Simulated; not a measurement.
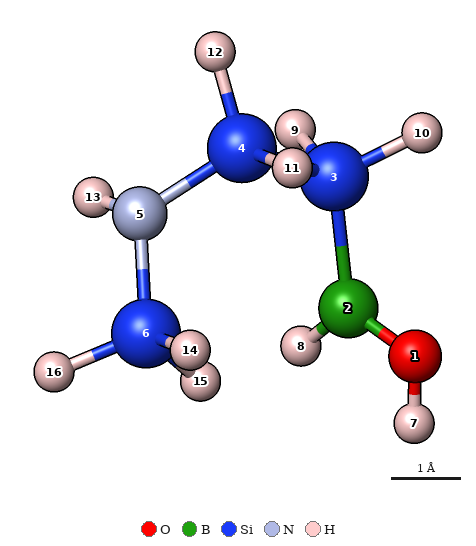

Fig. 1: The starting structure (ball-and-stick view, seen at a tilt; atoms are numbered from 1 in the order of the input).

# Molecular dynamics of BSi3NH10O (part 1 of 2)

System: BSi3NH10O, SMILES OB[SiH2][SiH2]N[SiH3].
Method: RKS r2SCAN/STO-3G.

It belongs to a series of runs on one base structure; here: dynamics from the start. Figures and captions count atoms from 1; the log counts them from 0 in places.

Input
```yaml
crystal:
  periodic: [false, false, false]
  atoms:
    - { symbol: O, position_ang: [-1.62855, -2.054867, 1.080966] }
    - { symbol: B, position_ang: [-1.234868, -1.68358, -0.167438] }
    - { symbol: Si, position_ang: [0.685081, -1.676355, -0.579467] }
    - { symbol: Si, position_ang: [1.734199, 0.261763, 0.002592] }
    - { symbol: "N", position_ang: [0.879586, 1.756757, -0.381478] }
    - { symbol: Si, position_ang: [-0.631155, 2.135871, 0.425415] }
    - { symbol: H, position_ang: [-2.643778, -2.004772, 1.14771] }
    - { symbol: H, position_ang: [-2.042861, -1.375677, -0.96928] }
    - { symbol: H, position_ang: [0.880165, -1.890056, -1.998879] }
    - { symbol: H, position_ang: [1.381978, -2.753596, 0.095828] }
    - { symbol: H, position_ang: [1.933597, 0.287149, 1.438118] }
    - { symbol: H, position_ang: [3.032218, 0.329948, -0.642759] }
    - { symbol: H, position_ang: [0.814277, 1.914253, -1.4092] }
    - { symbol: H, position_ang: [-0.372111, 2.258567, 1.843062] }
    - { symbol: H, position_ang: [-1.647471, 1.100677, 0.26603] }
    - { symbol: H, position_ang: [-1.163207, 3.371019, -0.106821] }
basis:
  gaussian: { orbitals: STO-3G }
hamiltonian:
  xc: r2scan
md:
  timestep: 0.5
  n_steps: 87
  ensemble: nve
  temperature: 300.0
  initial_velocities: maxwell_boltzmann
  seed: 261183
```

Launched with:
```bash
dft run input.yaml --threads 1 --pin off --max-ram 2048MiB --backend cpu --events-out ev --progress --plain --runs-dir out
```

Output
```
Engine: dft, aarch64-unknown-linux-gnu
Functional definition: r2SCAN
  parameter k0 = 0.174
  parameter k1 = 0.065
  parameter a1 = 4.9479
  exchange = r2scan_x(k0 = k0, k1 = k1, a1 = a1)
  correlation = r2scan_c
708 factors; integrals over basis functions are off by at most 1.8e-5 eV
mean field evaluation 1: about -27673.8418 eV, gradient 3.2e1 eV
mean field evaluation 2: about -27670.0390 eV, gradient 4.9e1 eV
mean field evaluation 4: about -27677.0429 eV, gradient 1.3e0 eV
mean field evaluation 8: about -27676.9511 eV, gradient 7.8e-2 eV
mean field -27676.95108204 eV, -1017.1091921538 hartree, gradient 7.4e-6 eV, S^2 0.000000; 0 other end points of the search recorded, 0 dependent functions left out
the calculation of the forces begins
reference -27676.95109076 eV, -1017.1091924743 hartree; 36, 36 occupied and 16, 16 virtual orbitals, 708 factors
md step     0: t =     0.00 fs  T =   300.0 K  F+E_penalty+E_count = -27676.95108204 eV  E_kin = 0.542892 eV  conserved = -27676.40819005 eV  (23 SCF iters)
these checks for a lower state are left out or cut short: starts, cluster_reference, orbital_swaps, neighbouring_geometries, increment
708 factors; integrals over basis functions are off by at most 1.9e-5 eV
mean field evaluation 16: about -27677.0388 eV, gradient 5.6e-1 eV
mean field -27676.94391057 eV, -1017.1089286069 hartree, gradient 2.2e-5 eV, S^2 0.000000; 0 other end points of the search recorded, 0 dependent functions left out
the calculation of the forces begins
reference -27676.94391928 eV, -1017.1089289270 hartree; 36, 36 occupied and 16, 16 virtual orbitals, 708 factors
md step     1: t =     0.50 fs  T =   296.1 K  F+E_penalty+E_count = -27676.94391057 eV  E_kin = 0.535823 eV  conserved = -27676.40808753 eV  (26 SCF iters)
[... from here on the SCF iterations and repeated set-up lines of each step are left out, up to the last step ...]
md step     2: t =     1.00 fs  T =   285.2 K  F+E_penalty+E_count = -27676.92392703 eV  E_kin = 0.516112 eV  conserved = -27676.40781503 eV  (27 SCF iters)
md step     3: t =     1.50 fs  T =   269.6 K  F+E_penalty+E_count = -27676.89537913 eV  E_kin = 0.487910 eV  conserved = -27676.40746883 eV  (26 SCF iters)
md step     4: t =     2.00 fs  T =   252.3 K  F+E_penalty+E_count = -27676.86366687 eV  E_kin = 0.456497 eV  conserved = -27676.40716986 eV  (26 SCF iters)
md step     5: t =     2.50 fs  T =   235.7 K  F+E_penalty+E_count = -27676.83348946 eV  E_kin = 0.426486 eV  conserved = -27676.40700390 eV  (26 SCF iters)
md step     6: t =     3.00 fs  T =   221.3 K  F+E_penalty+E_count = -27676.80751565 eV  E_kin = 0.400529 eV  conserved = -27676.40698634 eV  (26 SCF iters)
md step     7: t =     3.50 fs  T =   209.5 K  F+E_penalty+E_count = -27676.78611893 eV  E_kin = 0.379050 eV  conserved = -27676.40706933 eV  (26 SCF iters)
md step     8: t =     4.00 fs  T =   199.4 K  F+E_penalty+E_count = -27676.76807851 eV  E_kin = 0.360897 eV  conserved = -27676.40718120 eV  (26 SCF iters)
md step     9: t =     4.50 fs  T =   190.3 K  F+E_penalty+E_count = -27676.75167779 eV  E_kin = 0.344414 eV  conserved = -27676.40726351 eV  (26 SCF iters)
md step    10: t =     5.00 fs  T =   181.4 K  F+E_penalty+E_count = -27676.73562530 eV  E_kin = 0.328338 eV  conserved = -27676.40728776 eV  (20 SCF iters)
md step    11: t =     5.50 fs  T =   172.5 K  F+E_penalty+E_count = -27676.71950674 eV  E_kin = 0.312249 eV  conserved = -27676.40725771 eV  (20 SCF iters)
md step    12: t =     6.00 fs  T =   163.9 K  F+E_penalty+E_count = -27676.70374973 eV  E_kin = 0.296553 eV  conserved = -27676.40719703 eV  (20 SCF iters)
md step    13: t =     6.50 fs  T =   155.9 K  F+E_penalty+E_count = -27676.68926518 eV  E_kin = 0.282130 eV  conserved = -27676.40713555 eV  (20 SCF iters)
md step    14: t =     7.00 fs  T =   149.1 K  F+E_penalty+E_count = -27676.67698558 eV  E_kin = 0.269890 eV  conserved = -27676.40709586 eV  (20 SCF iters)
md step    15: t =     7.50 fs  T =   143.9 K  F+E_penalty+E_count = -27676.66752052 eV  E_kin = 0.260438 eV  conserved = -27676.40708273 eV  (20 SCF iters)
md step    16: t =     8.00 fs  T =   140.4 K  F+E_penalty+E_count = -27676.66108880 eV  E_kin = 0.254008 eV  conserved = -27676.40708081 eV  (20 SCF iters)
md step    17: t =     8.50 fs  T =   138.5 K  F+E_penalty+E_count = -27676.65775057 eV  E_kin = 0.250685 eV  conserved = -27676.40706533 eV  (20 SCF iters)
md step    18: t =     9.00 fs  T =   138.6 K  F+E_penalty+E_count = -27676.65777465 eV  E_kin = 0.250754 eV  conserved = -27676.40702114 eV  (20 SCF iters)
md step    19: t =     9.50 fs  T =   140.8 K  F+E_penalty+E_count = -27676.66183952 eV  E_kin = 0.254875 eV  conserved = -27676.40696471 eV  (20 SCF iters)
md step    20: t =    10.00 fs  T =   145.8 K  F+E_penalty+E_count = -27676.67076979 eV  E_kin = 0.263826 eV  conserved = -27676.40694384 eV  (24 SCF iters)
md step    21: t =    10.50 fs  T =   153.5 K  F+E_penalty+E_count = -27676.68479487 eV  E_kin = 0.277779 eV  conserved = -27676.40701571 eV  (20 SCF iters)
md step    22: t =    11.00 fs  T =   163.3 K  F+E_penalty+E_count = -27676.70270855 eV  E_kin = 0.295506 eV  conserved = -27676.40720211 eV  (20 SCF iters)
md step    23: t =    11.50 fs  T =   173.6 K  F+E_penalty+E_count = -27676.72157136 eV  E_kin = 0.314110 eV  conserved = -27676.40746158 eV  (26 SCF iters)
md step    24: t =    12.00 fs  T =   182.2 K  F+E_penalty+E_count = -27676.73735864 eV  E_kin = 0.329655 eV  conserved = -27676.40770378 eV  (26 SCF iters)
md step    25: t =    12.50 fs  T =   187.1 K  F+E_penalty+E_count = -27676.74634916 eV  E_kin = 0.338515 eV  conserved = -27676.40783413 eV  (26 SCF iters)
md step    26: t =    13.00 fs  T =   187.2 K  F+E_penalty+E_count = -27676.74656821 eV  E_kin = 0.338766 eV  conserved = -27676.40780178 eV  (26 SCF iters)
md step    27: t =    13.50 fs  T =   182.9 K  F+E_penalty+E_count = -27676.73858265 eV  E_kin = 0.330967 eV  conserved = -27676.40761564 eV  (26 SCF iters)
md step    28: t =    14.00 fs  T =   175.7 K  F+E_penalty+E_count = -27676.72535634 eV  E_kin = 0.318019 eV  conserved = -27676.40733696 eV  (26 SCF iters)
md step    29: t =    14.50 fs  T =   168.1 K  F+E_penalty+E_count = -27676.71128868 eV  E_kin = 0.304234 eV  conserved = -27676.40705484 eV  (26 SCF iters)
md step    30: t =    15.00 fs  T =   162.4 K  F+E_penalty+E_count = -27676.70081679 eV  E_kin = 0.293959 eV  conserved = -27676.40685797 eV  (22 SCF iters)
md step    31: t =    15.50 fs  T =   160.4 K  F+E_penalty+E_count = -27676.69702693 eV  E_kin = 0.290219 eV  conserved = -27676.40680799 eV  (20 SCF iters)
md step    32: t =    16.00 fs  T =   162.3 K  F+E_penalty+E_count = -27676.70069018 eV  E_kin = 0.293770 eV  conserved = -27676.40691985 eV  (20 SCF iters)
md step    33: t =    16.50 fs  T =   167.4 K  F+E_penalty+E_count = -27676.71003439 eV  E_kin = 0.302879 eV  conserved = -27676.40715517 eV  (20 SCF iters)
md step    34: t =    17.00 fs  T =   173.5 K  F+E_penalty+E_count = -27676.72136879 eV  E_kin = 0.313939 eV  conserved = -27676.40742942 eV  (20 SCF iters)
md step    35: t =    17.50 fs  T =   178.4 K  F+E_penalty+E_count = -27676.73040996 eV  E_kin = 0.322769 eV  conserved = -27676.40764137 eV  (27 SCF iters)
md step    36: t =    18.00 fs  T =   180.2 K  F+E_penalty+E_count = -27676.73384932 eV  E_kin = 0.326135 eV  conserved = -27676.40771474 eV  (26 SCF iters)
md step    37: t =    18.50 fs  T =   178.4 K  F+E_penalty+E_count = -27676.73052251 eV  E_kin = 0.322888 eV  conserved = -27676.40763456 eV  (20 SCF iters)
md step    38: t =    19.00 fs  T =   173.6 K  F+E_penalty+E_count = -27676.72163381 eV  E_kin = 0.314178 eV  conserved = -27676.40745602 eV  (20 SCF iters)
md step    39: t =    19.50 fs  T =   167.2 K  F+E_penalty+E_count = -27676.70991882 eV  E_kin = 0.302647 eV  conserved = -27676.40727139 eV  (20 SCF iters)
md step    40: t =    20.00 fs  T =   160.9 K  F+E_penalty+E_count = -27676.69824027 eV  E_kin = 0.291086 eV  conserved = -27676.40715383 eV  (20 SCF iters)
md step    41: t =    20.50 fs  T =   155.5 K  F+E_penalty+E_count = -27676.68845816 eV  E_kin = 0.281338 eV  conserved = -27676.40711969 eV  (20 SCF iters)
md step    42: t =    21.00 fs  T =   151.4 K  F+E_penalty+E_count = -27676.68115465 eV  E_kin = 0.274020 eV  conserved = -27676.40713469 eV  (23 SCF iters)
md step    43: t =    21.50 fs  T =   148.6 K  F+E_penalty+E_count = -27676.67612678 eV  E_kin = 0.268974 eV  conserved = -27676.40715284 eV  (20 SCF iters)
md step    44: t =    22.00 fs  T =   146.9 K  F+E_penalty+E_count = -27676.67307473 eV  E_kin = 0.265923 eV  conserved = -27676.40715218 eV  (20 SCF iters)
md step    45: t =    22.50 fs  T =   146.3 K  F+E_penalty+E_count = -27676.67196355 eV  E_kin = 0.264824 eV  conserved = -27676.40713984 eV  (20 SCF iters)
md step    46: t =    23.00 fs  T =   146.9 K  F+E_penalty+E_count = -27676.67294404 eV  E_kin = 0.265807 eV  conserved = -27676.40713708 eV  (20 SCF iters)
md step    47: t =    23.50 fs  T =   148.6 K  F+E_penalty+E_count = -27676.67603777 eV  E_kin = 0.268876 eV  conserved = -27676.40716200 eV  (20 SCF iters)
md step    48: t =    24.00 fs  T =   151.2 K  F+E_penalty+E_count = -27676.68085185 eV  E_kin = 0.273631 eV  conserved = -27676.40722046 eV  (21 SCF iters)
md step    49: t =    24.50 fs  T =   154.3 K  F+E_penalty+E_count = -27676.68647857 eV  E_kin = 0.279175 eV  conserved = -27676.40730385 eV  (21 SCF iters)
md step    50: t =    25.00 fs  T =   157.1 K  F+E_penalty+E_count = -27676.69162189 eV  E_kin = 0.284231 eV  conserved = -27676.40739043 eV  (20 SCF iters)
md step    51: t =    25.50 fs  T =   158.9 K  F+E_penalty+E_count = -27676.69493732 eV  E_kin = 0.287488 eV  conserved = -27676.40744917 eV  (20 SCF iters)
md step    52: t =    26.00 fs  T =   159.2 K  F+E_penalty+E_count = -27676.69553121 eV  E_kin = 0.288087 eV  conserved = -27676.40744423 eV  (20 SCF iters)
md step    53: t =    26.50 fs  T =   158.1 K  F+E_penalty+E_count = -27676.69351006 eV  E_kin = 0.286157 eV  conserved = -27676.40735329 eV  (20 SCF iters)
md step    54: t =    27.00 fs  T =   156.5 K  F+E_penalty+E_count = -27676.69032861 eV  E_kin = 0.283145 eV  conserved = -27676.40718405 eV  (20 SCF iters)
md step    55: t =    27.50 fs  T =   155.6 K  F+E_penalty+E_count = -27676.68863907 eV  E_kin = 0.281649 eV  conserved = -27676.40698960 eV  (20 SCF iters)
md step    56: t =    28.00 fs  T =   157.3 K  F+E_penalty+E_count = -27676.69144796 eV  E_kin = 0.284590 eV  conserved = -27676.40685782 eV  (20 SCF iters)
md step    57: t =    28.50 fs  T =   162.4 K  F+E_penalty+E_count = -27676.70076916 eV  E_kin = 0.293900 eV  conserved = -27676.40686890 eV  (20 SCF iters)
md step    58: t =    29.00 fs  T =   171.0 K  F+E_penalty+E_count = -27676.71640635 eV  E_kin = 0.309360 eV  conserved = -27676.40704631 eV  (20 SCF iters)
md step    59: t =    29.50 fs  T =   181.4 K  F+E_penalty+E_count = -27676.73560573 eV  E_kin = 0.328271 eV  conserved = -27676.40733497 eV  (20 SCF iters)
md step    60: t =    30.00 fs  T =   191.3 K  F+E_penalty+E_count = -27676.75389058 eV  E_kin = 0.346261 eV  conserved = -27676.40762951 eV  (20 SCF iters)
md step    61: t =    30.50 fs  T =   198.3 K  F+E_penalty+E_count = -27676.76667085 eV  E_kin = 0.358842 eV  conserved = -27676.40782849 eV  (26 SCF iters)
md step    62: t =    31.00 fs  T =   200.6 K  F+E_penalty+E_count = -27676.77081681 eV  E_kin = 0.362940 eV  conserved = -27676.40787721 eV  (27 SCF iters)
md step    63: t =    31.50 fs  T =   197.7 K  F+E_penalty+E_count = -27676.76553718 eV  E_kin = 0.357760 eV  conserved = -27676.40777762 eV  (26 SCF iters)
md step    64: t =    32.00 fs  T =   190.5 K  F+E_penalty+E_count = -27676.75237609 eV  E_kin = 0.344801 eV  conserved = -27676.40757511 eV  (23 SCF iters)
md step    65: t =    32.50 fs  T =   180.8 K  F+E_penalty+E_count = -27676.73452505 eV  E_kin = 0.327191 eV  conserved = -27676.40733391 eV  (20 SCF iters)
md step    66: t =    33.00 fs  T =   170.6 K  F+E_penalty+E_count = -27676.71580074 eV  E_kin = 0.308681 eV  conserved = -27676.40712005 eV  (20 SCF iters)
md step    67: t =    33.50 fs  T =   161.7 K  F+E_penalty+E_count = -27676.69959033 eV  E_kin = 0.292604 eV  conserved = -27676.40698674 eV  (20 SCF iters)
md step    68: t =    34.00 fs  T =   155.3 K  F+E_penalty+E_count = -27676.68800841 eV  E_kin = 0.281047 eV  conserved = -27676.40696146 eV  (20 SCF iters)
md step    69: t =    34.50 fs  T =   151.7 K  F+E_penalty+E_count = -27676.68147263 eV  E_kin = 0.274437 eV  conserved = -27676.40703597 eV  (20 SCF iters)
md step    70: t =    35.00 fs  T =   150.1 K  F+E_penalty+E_count = -27676.67884274 eV  E_kin = 0.271676 eV  conserved = -27676.40716688 eV  (20 SCF iters)
md step    71: t =    35.50 fs  T =   149.6 K  F+E_penalty+E_count = -27676.67810239 eV  E_kin = 0.270810 eV  conserved = -27676.40729255 eV  (20 SCF iters)
md step    72: t =    36.00 fs  T =   149.2 K  F+E_penalty+E_count = -27676.67731419 eV  E_kin = 0.269951 eV  conserved = -27676.40736271 eV  (20 SCF iters)
md step    73: t =    36.50 fs  T =   148.1 K  F+E_penalty+E_count = -27676.67538670 eV  E_kin = 0.268021 eV  conserved = -27676.40736535 eV  (20 SCF iters)
md step    74: t =    37.00 fs  T =   146.4 K  F+E_penalty+E_count = -27676.67225216 eV  E_kin = 0.264922 eV  conserved = -27676.40733063 eV  (20 SCF iters)
md step    75: t =    37.50 fs  T =   144.3 K  F+E_penalty+E_count = -27676.66842742 eV  E_kin = 0.261127 eV  conserved = -27676.40729993 eV  (20 SCF iters)
md step    76: t =    38.00 fs  T =   142.1 K  F+E_penalty+E_count = -27676.66439985 eV  E_kin = 0.257111 eV  conserved = -27676.40728922 eV  (20 SCF iters)
md step    77: t =    38.50 fs  T =   139.9 K  F+E_penalty+E_count = -27676.66038297 eV  E_kin = 0.253106 eV  conserved = -27676.40727715 eV  (20 SCF iters)
md step    78: t =    39.00 fs  T =   137.8 K  F+E_penalty+E_count = -27676.65661054 eV  E_kin = 0.249378 eV  conserved = -27676.40723216 eV  (20 SCF iters)
md step    79: t =    39.50 fs  T =   136.3 K  F+E_penalty+E_count = -27676.65380259 eV  E_kin = 0.246656 eV  conserved = -27676.40714674 eV  (20 SCF iters)
md step    80: t =    40.00 fs  T =   136.1 K  F+E_penalty+E_count = -27676.65328783 eV  E_kin = 0.246241 eV  conserved = -27676.40704723 eV  (20 SCF iters)
md step    81: t =    40.50 fs  T =   137.9 K  F+E_penalty+E_count = -27676.65659154 eV  E_kin = 0.249609 eV  conserved = -27676.40698269 eV  (20 SCF iters)
md step    82: t =    41.00 fs  T =   142.4 K  F+E_penalty+E_count = -27676.66470302 eV  E_kin = 0.257709 eV  conserved = -27676.40699356 eV  (20 SCF iters)
md step    83: t =    41.50 fs  T =   149.4 K  F+E_penalty+E_count = -27676.67745222 eV  E_kin = 0.270359 eV  conserved = -27676.40709296 eV  (21 SCF iters)
md step    84: t =    42.00 fs  T =   158.1 K  F+E_penalty+E_count = -27676.69328774 eV  E_kin = 0.286023 eV  conserved = -27676.40726500 eV  (20 SCF iters)
md step    85: t =    42.50 fs  T =   166.9 K  F+E_penalty+E_count = -27676.70950629 eV  E_kin = 0.302033 eV  conserved = -27676.40747330 eV  (20 SCF iters)
md step    86: t =    43.00 fs  T =   174.1 K  F+E_penalty+E_count = -27676.72281708 eV  E_kin = 0.315146 eV  conserved = -27676.40767145 eV  (20 SCF iters)
these checks for a lower state are left out or cut short: starts, cluster_reference, orbital_swaps, neighbouring_geometries, increment
709 factors; integrals over basis functions are off by at most 2.2e-5 eV
mean field evaluation 608: about -27676.7301 eV, gradient 2.2e-5 eV
mean field -27676.73008937 eV, -1017.1010708228 hartree, gradient 2.2e-5 eV, S^2 0.000000; 0 other end points of the search recorded, 0 dependent functions left out
the calculation of the forces begins
reference -27676.73009808 eV, -1017.1010711429 hartree; 36, 36 occupied and 16, 16 virtual orbitals, 709 factors
709 factors; integrals over basis functions are off by at most 2.2e-5 eV
mean field -27676.73008937 eV, -1017.1010708228 hartree, gradient 2.2e-5 eV, S^2 0.000000; 1 other end points of the search recorded, 0 dependent functions left out
the calculation of the forces begins
reference -27676.73009808 eV, -1017.1010711429 hartree; 36, 36 occupied and 16, 16 virtual orbitals, 709 factors
md step    87: t =    43.50 fs  T =   178.1 K  F+E_penalty+E_count = -27676.73008937 eV  E_kin = 0.322281 eV  conserved = -27676.40780810 eV  (23 SCF iters)
```

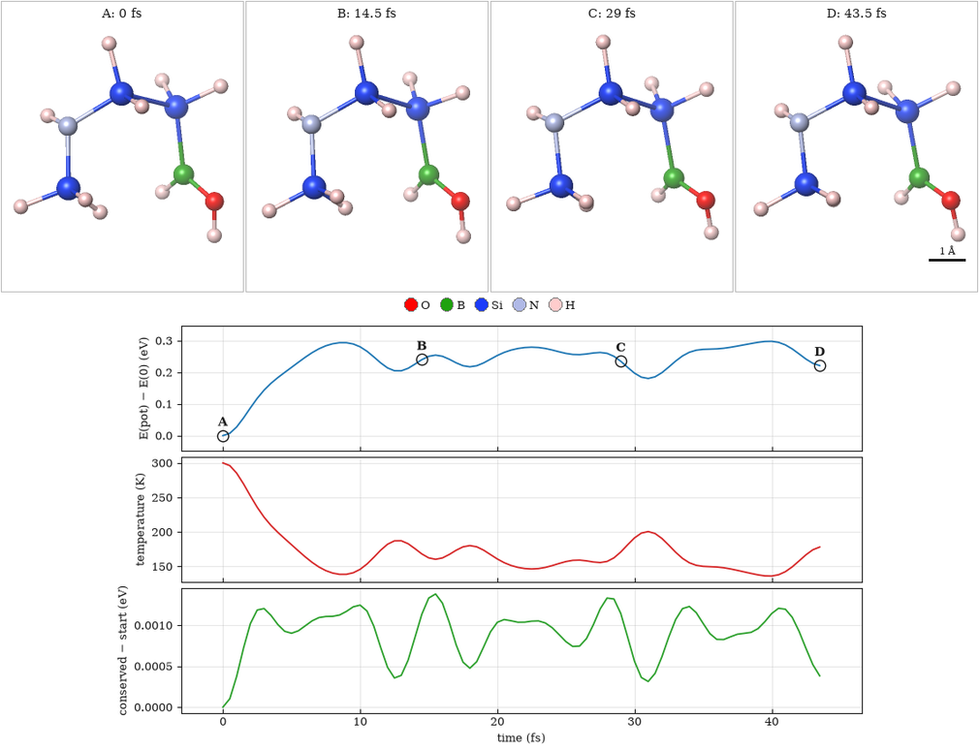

Fig. 2: Frames of the molecular dynamics (ball-and-stick, seen at a tilt) above the curves, on which the letters mark them. The trajectory kept here has 88 frames over 43.5 fs. The temperature starts at 300 K, ranges from 136 to 300 K and averages 159 K over the second half. The potential energy ends 0.221 eV above its first value. The conserved quantity stays within 0.0014 eV. After an unweighted best fit of the last frame on the first, the root-mean-square displacement is 0.25 Å, and H15 has moved furthest (0.51 Å).

Cost: a run of the r2SCAN/STO-3G dynamics calculation behind this (16 atoms in its input) took 8.2 min of wall time on one thread of Intel Xeon Platinum 8375C (Ice Lake), with a peak memory of 0.17 GiB. The host was shared, and the program was a development build.
